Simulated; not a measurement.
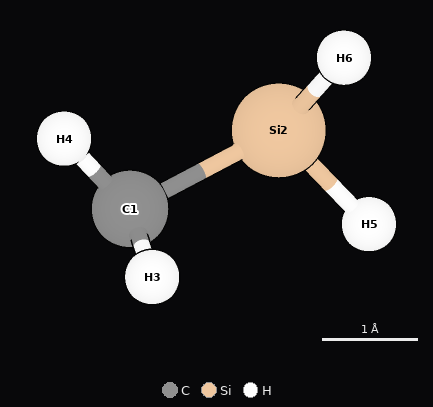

The starting structure (ball-and-stick view, seen at a tilt; atoms are numbered from 1 in the order of the input). Bond lengths as drawn: C–H 1.09 Å, C–Si 1.87 Å and H–Si 1.49 Å.

**CH₄Si: geometry relaxation**

System: CH₄Si.
Method: wB97X-V/def2-SVP, RKS.

Figures and captions count atoms from 1; the log counts them from 0 in places.

## The program's output
```
The last accepted step is kept in runs//last_step.txt (removed where the run ends without a failure and the disk answers)
Functional definition: wB97X-V
  name "wB97X-V"
  parameter omega = 0.3/bohr
  parameter cx = 0.167
  parameter cx1 = 0.603
  parameter cx2 = 1.194
  parameter css0 = 0.556
  parameter css1 = -0.257
  parameter cos0 = 1.219
  parameter cos1 = -1.850
  parameter b = 6.0
  parameter c = 0.01
  exchange = spin_sum(e_x_unif_sr(omega)*poly(b97_u_x, 1 - cx, cx1, cx2)) + cx*exact_x_sr(omega) + exact_x_lr(omega)
  correlation = spin_sum(e_c_pw_same_spin*poly(b97_u_same, css0, css1))
      + integral(e_c_pw_opposite_spin*poly(b97_u_opposite, cos0, cos1)) + vv10(b, c)
557 factors; integrals over basis functions are off by at most 4.1e-4 eV
217 factors; integrals over basis functions are off by at most 5.4e-7 eV
mean field evaluation 1: about -8964.6080 eV, gradient 4.2e1 eV
mean field evaluation 2: about -8955.1295 eV, gradient 6.5e1 eV
mean field evaluation 4: about -8970.3782 eV, gradient 1.9e0 eV
mean field evaluation 8: about -8970.4160 eV, gradient 2.8e-1 eV
mean field evaluation 16: about -8970.4172 eV, gradient 7.2e-5 eV
mean field -8970.41721173 eV, -329.6567521641 hartree, gradient 7.2e-5 eV, S^2 0.000000; 0 other end points of the search recorded, 0 dependent functions left out
the calculation of the forces begins
reference -8970.41721036 eV, -329.6567521134 hartree; 12, 12 occupied and 40, 40 virtual orbitals, 557 factors
relax step   1: F+E_penalty+E_count = -8970.41721173 eV  Δ(F+E_penalty+E_count) = +0.000e0 eV  max|allowed force component| = 3.281e0 eV/Å  Δτ_max = 0.0000 Å  (27 SCF iters, accepted)
these checks for a lower state are left out or cut short: starts, cluster_reference, orbital_swaps, neighbouring_geometries, increment
557 factors; integrals over basis functions are off by at most 5.2e-4 eV
217 factors; integrals over basis functions are off by at most 5.5e-7 eV
mean field -8971.48945052 eV, -329.6961562127 hartree, gradient 1.6e-5 eV, S^2 0.000000; 0 other end points of the search recorded, 0 dependent functions left out
the calculation of the forces begins
reference -8971.48944913 eV, -329.6961561616 hartree; 12, 12 occupied and 40, 40 virtual orbitals, 557 factors
relax step   2: F+E_penalty+E_count = -8971.48945052 eV  Δ(F+E_penalty+E_count) = -1.072e0 eV  max|allowed force component| = 2.064e0 eV/Å  Δτ_max = 0.1949 Å  (30 SCF iters, accepted)
these checks for a lower state are left out or cut short: starts, cluster_reference, orbital_swaps, neighbouring_geometries, increment
557 factors; integrals over basis functions are off by at most 5.7e-4 eV
217 factors; integrals over basis functions are off by at most 5.4e-7 eV
mean field -8972.18362059 eV, -329.7216664924 hartree, gradient 2.3e-5 eV, S^2 0.000000; 0 other end points of the search recorded, 0 dependent functions left out
the calculation of the forces begins
reference -8972.18361919 eV, -329.7216664409 hartree; 12, 12 occupied and 40, 40 virtual orbitals, 557 factors
relax step   3: F+E_penalty+E_count = -8972.18362059 eV  Δ(F+E_penalty+E_count) = -6.942e-1 eV  max|allowed force component| = 2.202e0 eV/Å  Δτ_max = 0.1973 Å  (28 SCF iters, accepted)
these checks for a lower state are left out or cut short: starts, cluster_reference, orbital_swaps, neighbouring_geometries, increment
557 factors; integrals over basis functions are off by at most 4.7e-4 eV
217 factors; integrals over basis functions are off by at most 5.1e-7 eV
mean field evaluation 32: about -8972.6300 eV, gradient 1.1e-1 eV
mean field -8972.63238988 eV, -329.7381584594 hartree, gradient 7.6e-6 eV, S^2 0.000000; 0 other end points of the search recorded, 0 dependent functions left out
the calculation of the forces begins
reference -8972.63238849 eV, -329.7381584082 hartree; 12, 12 occupied and 40, 40 virtual orbitals, 557 factors
relax step   4: F+E_penalty+E_count = -8972.63238988 eV  Δ(F+E_penalty+E_count) = -4.488e-1 eV  max|allowed force component| = 1.567e0 eV/Å  Δτ_max = 0.2000 Å  (27 SCF iters, accepted)
these checks for a lower state are left out or cut short: starts, cluster_reference, orbital_swaps, neighbouring_geometries, increment
557 factors; integrals over basis functions are off by at most 4.1e-4 eV
217 factors; integrals over basis functions are off by at most 5.3e-7 eV
mean field -8972.95692924 eV, -329.7500850608 hartree, gradient 8.6e-6 eV, S^2 0.000000; 0 other end points of the search recorded, 0 dependent functions left out
the calculation of the forces begins
reference -8972.95692784 eV, -329.7500850096 hartree; 12, 12 occupied and 40, 40 virtual orbitals, 557 factors
relax step   5: F+E_penalty+E_count = -8972.95692924 eV  Δ(F+E_penalty+E_count) = -3.245e-1 eV  max|allowed force component| = 5.449e-1 eV/Å  Δτ_max = 0.2000 Å  (27 SCF iters, accepted)
these checks for a lower state are left out or cut short: starts, cluster_reference, orbital_swaps, neighbouring_geometries, increment
557 factors; integrals over basis functions are off by at most 5.8e-4 eV
217 factors; integrals over basis functions are off by at most 5.5e-7 eV
mean field -8973.00458416 eV, -329.7518363470 hartree, gradient 4.8e-5 eV, S^2 0.000000; 0 other end points of the search recorded, 0 dependent functions left out
the calculation of the forces begins
reference -8973.00458277 eV, -329.7518362959 hartree; 12, 12 occupied and 40, 40 virtual orbitals, 557 factors
relax step   6: F+E_penalty+E_count = -8973.00458416 eV  Δ(F+E_penalty+E_count) = -4.765e-2 eV  max|allowed force component| = 1.013e-1 eV/Å  Δτ_max = 0.1345 Å  (24 SCF iters, accepted)
these checks for a lower state are left out or cut short: starts, cluster_reference, orbital_swaps, neighbouring_geometries, increment
557 factors; integrals over basis functions are off by at most 5.3e-4 eV
217 factors; integrals over basis functions are off by at most 5.5e-7 eV
mean field -8973.00696005 eV, -329.7519236594 hartree, gradient 2.4e-5 eV, S^2 0.000000; 0 other end points of the search recorded, 0 dependent functions left out
the calculation of the forces begins
reference -8973.00695866 eV, -329.7519236083 hartree; 12, 12 occupied and 40, 40 virtual orbitals, 557 factors
relax step   7: F+E_penalty+E_count = -8973.00696005 eV  Δ(F+E_penalty+E_count) = -2.376e-3 eV  max|allowed force component| = 2.219e-2 eV/Å  Δτ_max = 0.0384 Å  (23 SCF iters, accepted)
these checks for a lower state are left out or cut short: starts, cluster_reference, orbital_swaps, neighbouring_geometries, increment
557 factors; integrals over basis functions are off by at most 5.4e-4 eV
217 factors; integrals over basis functions are off by at most 5.5e-7 eV
mean field -8973.00744619 eV, -329.7519415245 hartree, gradient 1.1e-5 eV, S^2 0.000000; 0 other end points of the search recorded, 0 dependent functions left out
the calculation of the forces begins
reference -8973.00744480 eV, -329.7519414734 hartree; 12, 12 occupied and 40, 40 virtual orbitals, 557 factors
relax step   8: F+E_penalty+E_count = -8973.00744619 eV  Δ(F+E_penalty+E_count) = -4.861e-4 eV  max|allowed force component| = 2.863e-3 eV/Å  Δτ_max = 0.0110 Å  (24 SCF iters, accepted)
557 factors; integrals over basis functions are off by at most 5.4e-4 eV
217 factors; integrals over basis functions are off by at most 5.5e-7 eV
mean field evaluation 64: about -8972.9867 eV, gradient 1.5e0 eV
```

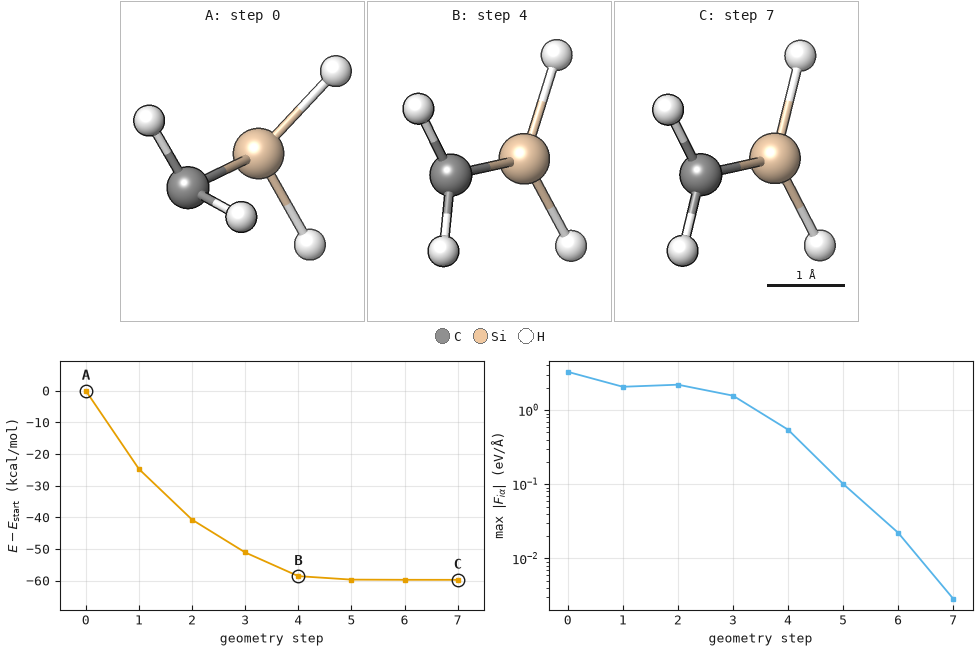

Frames of the relaxation (ball-and-stick view, seen at a tilt) above the curves, on which the letters mark them (the first geometry is step 0 here and step 1 in the log).

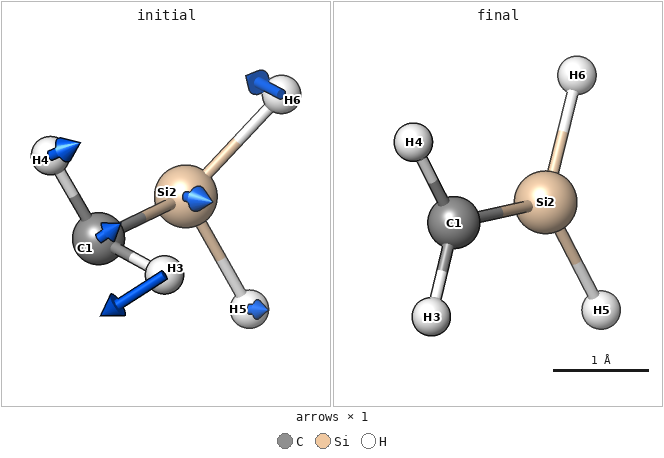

Before (left) and after (right) the relaxation, at one scale (ball-and-stick view, seen at a tilt). The blue arrows give the displacements, at true length. Over 7 geometry steps the energy falls by 59.7 kcal/mol. The largest force component goes from 3.3 to 0.0029 eV/Å. H3 moves most after the best rigid fit: 0.85 Å. By element the largest moves are H 0.85 Å, Si 0.41 Å, C 0.31 Å. Among the contacts that change: C1–Si2 1.875 → 1.702 Å, Si2–H5 1.491 → 1.484 Å. Among the angles that change: Si2–C1–H3 110.5° → 122.3°, C1–Si2–H5 111.8° → 122.9°, H3–C1–H4 108.1° → 115.6°. (Atoms are counted from 1 in the order of the input.)

```
mean field -8973.00744619 eV, -329.7519415245 hartree, gradient 1.1e-5 eV, S^2 0.000000; 1 other end points of the search recorded, 0 dependent functions left out
the calculation of the forces begins
reference -8973.00744480 eV, -329.7519414734 hartree; 12, 12 occupied and 40, 40 virtual orbitals, 557 factors
Total energy: -8973.00744480 eV, -329.7519414734 hartree
Atom 0 at     0.106452    -0.737489    -0.113105 Å, force     0.001639     0.001718     0.000726 eV/Å
Atom 1 at     0.231047     0.959612    -0.086009 Å, force    -0.000799    -0.000253    -0.000489 eV/Å
Atom 2 at    -0.806909    -1.251674    -0.430472 Å, force    -0.000620    -0.001041     0.000966 eV/Å
Atom 3 at     0.935549    -1.387444     0.186194 Å, force    -0.000837    -0.002863    -0.001520 eV/Å
Atom 4 at    -0.881285     1.855857    -0.486578 Å, force     0.000711     0.000310    -0.000593 eV/Å
Atom 5 at     1.462246     1.668938     0.340370 Å, force    -0.000094     0.002128     0.000911 eV/Å
Dipole moment:     0.011434     0.156569     0.002504 e Å
```

## Trajectory as extended XYZ (Å, eV, eV/Å), 8 frames, from step=1 to step=8
```
6
Properties=species:S:1:pos:R:3:forces:R:3 step=1 energy=-8970.41721
C    -0.1226   -0.8032    0.0952    2.5115   3.2807   0.3944
Si    0.1762    1.0348    0.3140   -1.3643  -3.2728  -1.8511
H    -0.2048   -1.0549   -0.9666   -1.9239  -0.4080  -0.0722
H     0.6992   -1.3833    0.5195    0.2059  -0.1987   0.2428
H    -0.9515    1.8464   -0.2257    0.0663   0.2730   0.0323
H     1.4506    1.4680   -0.3260    0.5044   0.3258   1.2537
6
Properties=species:S:1:pos:R:3:forces:R:3 step=2 energy=-8971.48945
C    -0.0157   -0.7688    0.0844    0.6851   1.7102  -1.6641
Si    0.1417    1.0072    0.2086    0.1396  -2.0639  -1.2116
H    -0.3879   -1.1160   -0.9396   -0.8927  -0.0527   1.8410
H     0.7695   -1.3989    0.5075    0.2165  -0.0366  -0.0465
H    -0.9696    1.8752   -0.2583    0.0384   0.0985  -0.1314
H     1.5090    1.5090   -0.1922   -0.1868   0.3445   1.2126
6
Properties=species:S:1:pos:R:3:forces:R:3 step=3 energy=-8972.18362
C     0.0664   -0.7276    0.0233   -0.7173  -1.1793  -1.9947
Si    0.1540    0.9626    0.1056    0.7668   0.6369  -0.7249
H    -0.5541   -1.1774   -0.8528    0.2058   0.3921   2.2018
H     0.8073   -1.3940    0.4759    0.1817   0.0202  -0.2660
H    -0.9597    1.8664   -0.2915    0.0793  -0.0320  -0.1825
H     1.5331    1.5779   -0.0501   -0.5163   0.1621   0.9664
6
Properties=species:S:1:pos:R:3:forces:R:3 step=4 energy=-8972.63239
C     0.0673   -0.7322    0.0058   -0.6285  -0.7238  -1.5134
Si    0.1641    0.9593    0.0583    0.6469   0.4471  -0.5143
H    -0.6904   -1.2025   -0.7087    0.5400   0.2564   1.5667
H     0.9073   -1.3532    0.3410   -0.1253  -0.0765  -0.1239
H    -0.9372    1.8492   -0.3991    0.0956  -0.0048   0.0030
H     1.5359    1.5872    0.1131   -0.5287   0.1016   0.5819
6
Properties=species:S:1:pos:R:3:forces:R:3 step=5 energy=-8972.95693
C     0.0886   -0.7377   -0.0676   -0.2665  -0.1361  -0.5134
Si    0.2085    0.9601   -0.0332    0.1859  -0.0018  -0.1880
H    -0.7810   -1.2478   -0.5362    0.3519   0.1547   0.5449
H     0.9326   -1.3659    0.2398   -0.0958  -0.0780  -0.0384
H    -0.8975    1.8515   -0.4561    0.0000   0.0451  -0.0035
H     1.4959    1.6477    0.2637   -0.1754   0.0161   0.1984
6
Properties=species:S:1:pos:R:3:forces:R:3 step=6 energy=-8973.00458
C     0.1055   -0.7395   -0.1102   -0.0166   0.0300  -0.0276
Si    0.2313    0.9588   -0.0807    0.0120  -0.0345  -0.0175
H    -0.8204   -1.2482   -0.4076    0.1013   0.0133  -0.0137
H     0.9476   -1.3875    0.1585   -0.0675  -0.0105   0.0485
H    -0.8733    1.8511   -0.5075   -0.0276   0.0169   0.0442
H     1.4565    1.6731    0.3580   -0.0015  -0.0152  -0.0339
6
Properties=species:S:1:pos:R:3:forces:R:3 step=7 energy=-8973.00696
C     0.1051   -0.7380   -0.1133   -0.0187   0.0078  -0.0086
Si    0.2261    0.9596   -0.0870    0.0155  -0.0035   0.0022
H    -0.8028   -1.2580   -0.4376    0.0076  -0.0016   0.0222
H     0.9371   -1.3808    0.1948   -0.0114  -0.0018  -0.0212
H    -0.8819    1.8651   -0.4810    0.0052  -0.0211  -0.0100
H     1.4634    1.6598    0.3345    0.0018   0.0201   0.0154
6
Properties=species:S:1:pos:R:3:forces:R:3 step=8 energy=-8973.00745
C     0.1065   -0.7375   -0.1131    0.0016   0.0017   0.0007
Si    0.2310    0.9596   -0.0860   -0.0008  -0.0003  -0.0005
H    -0.8069   -1.2517   -0.4305   -0.0006  -0.0010   0.0010
H     0.9355   -1.3874    0.1862   -0.0008  -0.0029  -0.0015
H    -0.8813    1.8559   -0.4866    0.0007   0.0003  -0.0006
H     1.4622    1.6689    0.3404   -0.0001   0.0021   0.0009
```

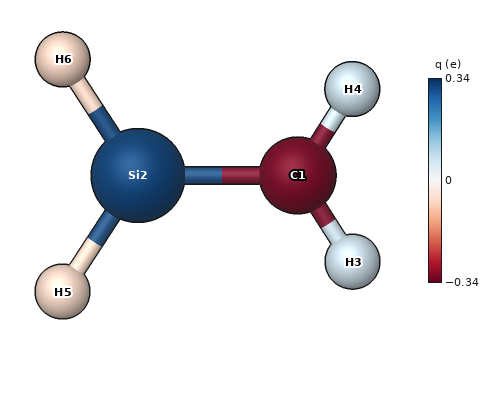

Mulliken charges, as the colour of each atom (ball-and-stick view, seen on its broad side; atoms are numbered from 1 in the order of the input). By element: C −0.32, Si +0.31 and H −0.07 to +0.07 e.

The run was set up as follows.

## Input
```yaml
crystal:
  periodic: [false, false, false]
  atoms:
    - {symbol: C, position_ang: [-0.122600, -0.803200, 0.095200]}
    - {symbol: Si, position_ang: [0.176200, 1.034800, 0.314000]}
    - {symbol: H, position_ang: [-0.204800, -1.054900, -0.966600]}
    - {symbol: H, position_ang: [0.699200, -1.383300, 0.519500]}
    - {symbol: H, position_ang: [-0.951500, 1.846400, -0.225700]}
    - {symbol: H, position_ang: [1.450600, 1.468000, -0.326000]}
basis:
  gaussian:
    orbitals: def2-SVP
hamiltonian:
  xc: {name: wB97X-V}
relax: {}
```

Launch command:
```bash
dft run molecule.yaml --threads 1 --pin off --max-ram 3480MiB --events-out events.jsonl --progress --plain --runs-dir runs
```

## Results in brief

| quantity | value |
| --- | --- |
| outcome | converged |
| total energy | −329.751941 hartree |
| basis functions | 52 |
| largest force | 0.003 eV/Å |
| SCF solution under orbital rotations | stable |
| dipole moment | 0.75 D |
| hardware | 1 thread of Intel Xeon (Granite Rapids), 32 GiB of memory available, shared host |
| wall time | 16 s |
| peak memory | 0.15 GiB |
